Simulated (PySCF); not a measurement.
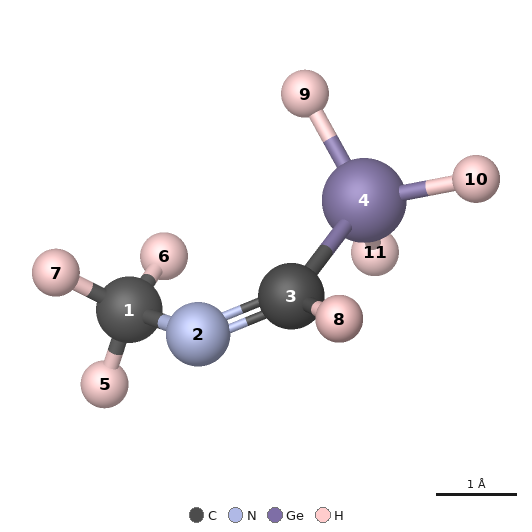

Atoms carry their numbers in the input. The geometry was computed by an optimisation with PBE0-D3(BJ)/def2-SVP. No frequency run is at hand to confirm it as a minimum.

List the bonds and their lengths.

| bond | length (Å) |
| --- | --- |
| C1–N2 | 1.432 |
| C1–H5 | 1.102 |
| C1–H6 | 1.109 |
| C1–H7 | 1.102 |
| N2–C3 | 1.265 |
| C3–Ge4 | 1.987 |
| C3–H8 | 1.104 |
| Ge4–H9 | 1.540 |
| Ge4–H10 | 1.539 |
| Ge4–H11 | 1.540 |

The PBE0-D3(BJ)/def2-SVP geometry optimisation behind this (11 atoms in its input) took 23 s on one thread (processor not recorded).
